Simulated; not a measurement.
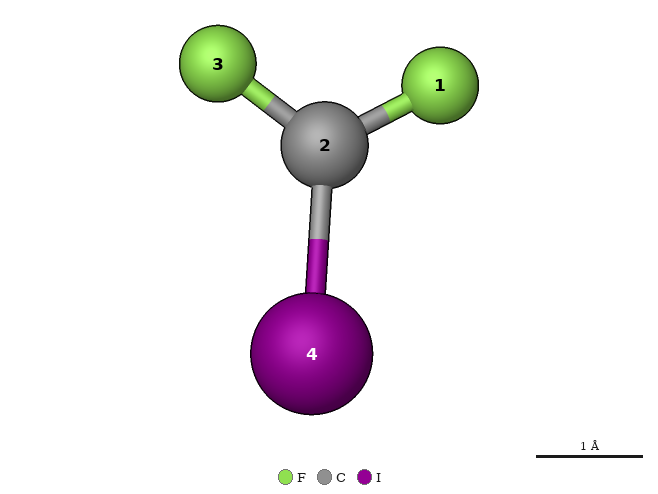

The view is orthographic, and the bar gives the scale. The species has charge +1 and is a spin singlet. The geometry was computed by an optimisation with PBE-D4/def2-SVP. No frequency run is at hand to confirm it as a minimum.

Give an XYZ file in the frame of the picture: x to the right, y up, z towards the viewer, origin at the mean of the atomic positions.

```xyz
4
CF2I
F    1.10   0.72  -0.35
C    0.01   0.16  -0.03
F   -1.00   0.93   0.00
I   -0.11  -1.81   0.38
```

Time and hardware: the calculation behind this (4 atoms in its input) took 15 s on 2 threads of Intel Xeon Platinum 8259CL. The host was shared, so the time is rough. The program was a development build.
